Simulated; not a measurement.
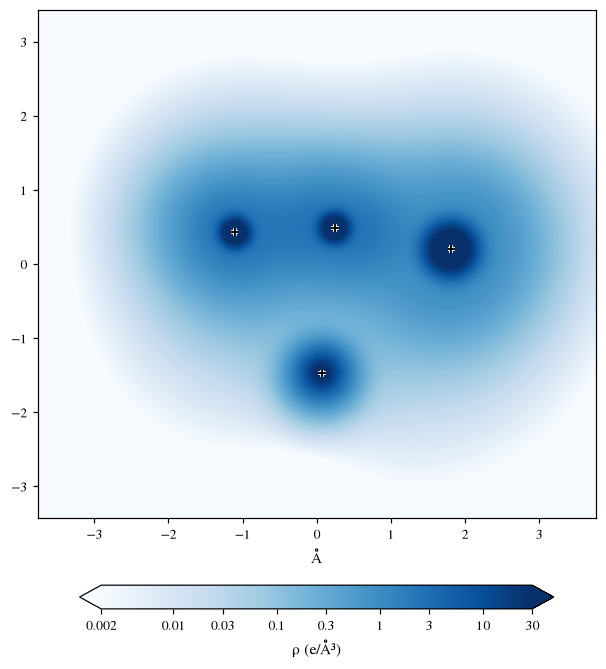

The electron density on a plane through atoms (crosses mark nuclei in the plane).

Theory: isolated molecule in a Gaussian basis; Kohn-Sham density functional theory, functional PBE0.

Candidates:
A. C2H11B2N
B. CH2AgOZn (charge −1)
C. C2H2LiP

Which system is this?

Answer. Candidate C: C2H2LiP on the plane of atoms C2, C1 and P4, which holds C, Li and P. C–C (1.35 Å): ρ at the midpoint is about 2.2 e/Å³. C–P (1.60 Å): ρ is about 1.5 e/Å³ halfway.

Cost: 3 timed runs behind this (inputs of 6 to 16 atoms) took 2.8 to 7.2 s of wall time each, on 2 threads of Arm Neoverse V1 or Arm Neoverse V2. The hosts were shared, and the program was a development build.
